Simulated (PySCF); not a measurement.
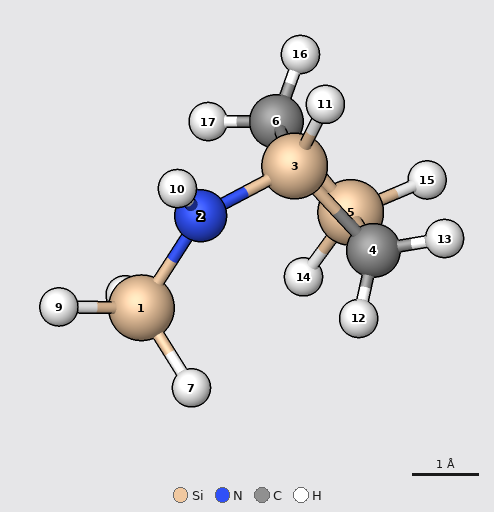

This is the input geometry for a relaxation of C2H11NSi3. Style: ball-and-stick. Shown from a free direction.

The start comes from GFN2-xTB. Its atoms were then displaced at random by about 0.01 Å.

Computed with PBE0-D3(BJ)/def2-SVP geometry optimisation, gas phase (PySCF).

```xyz
17

Si    2.3361   -0.6339    0.8824
N     1.6339    0.5828   -0.1743
Si   -0.0450    0.8313   -0.6040
C    -0.9539   -0.8048   -0.8240
Si   -2.0136   -0.5009    0.7570
C    -1.1609    1.2201    0.9035
H     2.3018   -1.9331    0.2417
H     1.5614   -0.6448    2.1174
H     3.6967   -0.1828    1.1345
H     2.2908    1.2142   -0.5926
H    -0.0270    1.7913   -1.6949
H    -0.3659   -1.7009   -0.7943
H    -1.6107   -0.8458   -1.7380
H    -1.7286   -1.4092    1.8782
H    -3.4675   -0.4499    0.5626
H    -1.8298    2.0701    0.7644
H    -0.6343    1.4082    1.8400
```

Where does the relaxation end?

Over 14 geometry steps the energy falls by 0.242 eV. H8 moves most after the best rigid fit: 0.87 Å. Largest moves by element: H 0.87 Å, Si 0.16 Å, C 0.14 Å, N 0.03 Å. Near-neighbour distances that change, for instance: Si1–H7 1.449 → 1.498 Å, Si1–H8 1.458 → 1.495 Å, C4–H12 1.072 → 1.101 Å, Si5–H14 1.471 → 1.496 Å. Bond angles that change, for instance: N2–Si1–H9 105.3° → 109.8°, H7–Si1–H9 112.1° → 107.6°, C6–Si3–H11 117.6° → 113.2°. Among other motions, torsion angles change about Si1–N2 by about 20°. The run took 4.3 min on 1 thread of Arm Neoverse N1 (shared host).

The structure at the end:

```xyz
17

Si    2.3725   -0.6969    0.7361
N     1.6304    0.6014   -0.1526
Si   -0.0556    0.7885   -0.5509
C    -0.9713   -0.8703   -0.7063
Si   -2.0073   -0.3738    0.8139
C    -1.1898    1.3433    0.8770
H     2.9366   -1.7807   -0.1306
H     1.3326   -1.3133    1.6161
H     3.4875   -0.1625    1.5766
H     2.2471    1.3449   -0.4666
H    -0.1419    1.6771   -1.7525
H    -0.3667   -1.7851   -0.6074
H    -1.5563   -0.9558   -1.6362
H    -1.7171   -1.2118    2.0186
H    -3.4854   -0.3602    0.5798
H    -1.8604    2.1808    0.6275
H    -0.6714    1.5865    1.8171
```

The end point in the same view:

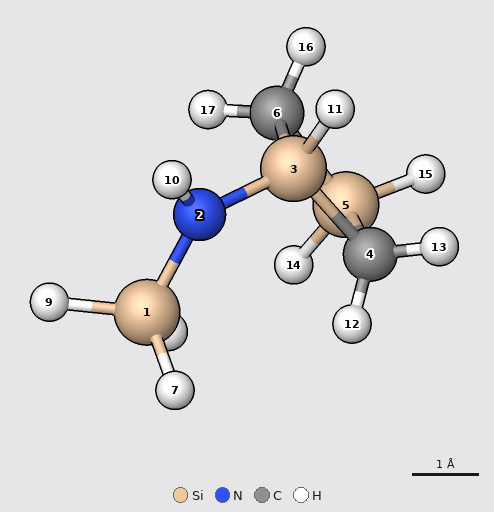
